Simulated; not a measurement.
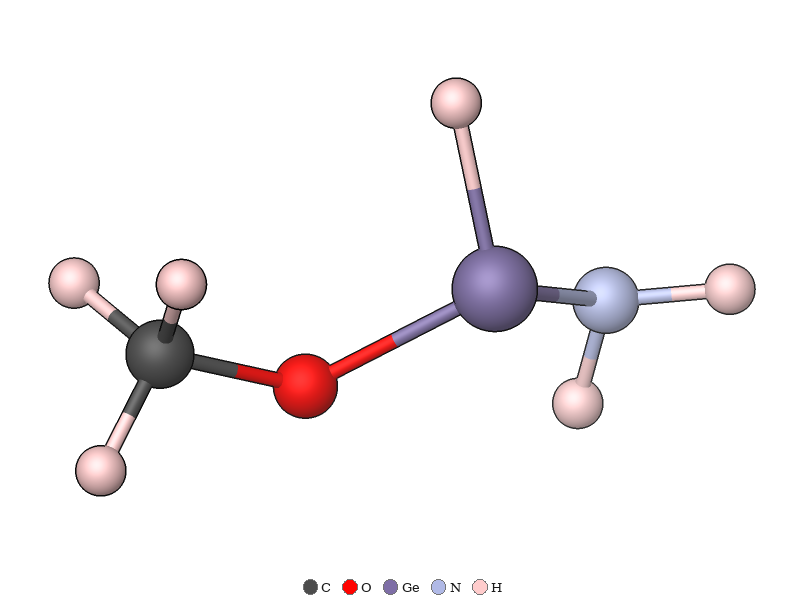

Starting geometry of the run.

Input:

```yaml
crystal:
  periodic: [false, false, false]
  atoms:
    - {symbol: C, position_ang: [-1.542648, -0.125613, -0.974528]}
    - {symbol: O, position_ang: [-0.181024, 0.126775, -0.731652]}
    - {symbol: Ge, position_ang: [0.655961, -0.635566, 0.647277]}
    - {symbol: N, position_ang: [2.036212, 0.555524, 0.895540]}
    - {symbol: H, position_ang: [-1.683766, -0.396630, -2.025189]}
    - {symbol: H, position_ang: [-1.947645, -0.940735, -0.360782]}
    - {symbol: H, position_ang: [-2.132303, 0.774120, -0.766681]}
    - {symbol: H, position_ang: [-0.309385, -0.574357, 1.888014]}
    - {symbol: H, position_ang: [2.833714, 0.199814, 1.404953]}
    - {symbol: H, position_ang: [2.353983, 0.965567, 0.025850]}
basis:
  gaussian: {orbitals: def2-SVP}
magnetization: {spin_polarized: true, initial_magnetization: 1}
hamiltonian: {xc: {name: PBE}, dispersion: d3bj}
md: {timestep: 2 fs, n_steps: 50, ensemble: nve, temperature: 700, initial_velocities: maxwell_boltzmann, seed: 552}
```

It was started with:

```sh
dft run in.yaml --threads 2 --pin off --events-out ev --progress --plain --max-ram 32768MiB --backend cpu
```

Result (its end):

```
mean field -61164.35920649 eV, -2247.7487421469 hartree, gradient 2.5e-5 eV, S^2 0.752338; 1 other end points of the search recorded, 0 dependent functions left out
the calculation of the forces begins
reference -61164.35924241 eV, -2247.7487434670 hartree; 30, 29 occupied and 74, 75 virtual orbitals, 1172 factors
md step    50: t =   100.00 fs  T =   418.3 K  F+E_penalty+E_count = -61164.53525325 eV  E_kin = 0.432571 eV  conserved = -61164.10268260 eV  (34 SCF iters, 3 dispersion substeps)
Total energy: -61164.53528917 eV, -2247.7552130660 hartree
Atom 0 at    -1.510092     0.200854    -0.773205 Å, force     2.174778    -0.783919    -0.918030 eV/Å
Atom 1 at    -0.093141    -0.015973    -0.918880 Å, force     0.085312    -0.798782     1.436806 eV/Å
Atom 2 at     0.698319    -0.735358     0.628974 Å, force     0.024841     0.735669    -0.604117 eV/Å
Atom 3 at     1.710348     0.814490     0.954655 Å, force     0.620025    -0.283297     0.608936 eV/Å
Atom 4 at    -1.978204    -0.598999    -0.215546 Å, force    -0.789929    -0.700547     0.280212 eV/Å
Atom 5 at    -1.642971     1.122331    -0.273461 Å, force    -0.658407     1.745315     0.975089 eV/Å
Atom 6 at    -1.827644     0.278833    -1.797635 Å, force    -1.119163    -0.005461    -0.901077 eV/Å
Atom 7 at    -0.293681    -0.835036     1.944018 Å, force     0.107040     0.094001    -0.597628 eV/Å
Atom 8 at     2.604764     0.655803     1.450462 Å, force    -0.244287     0.057243     0.068023 eV/Å
Atom 9 at     1.945618     1.372265     0.128433 Å, force    -0.200210    -0.060223    -0.348215 eV/Å
Dipole moment:     0.107184     0.049339     0.119892 e Å
```

The run converged.

The run behind this (10 atoms in its input) took 1.9 min of wall time on 2 threads of AMD EPYC 7R13. The host was shared, and the program was a development build.
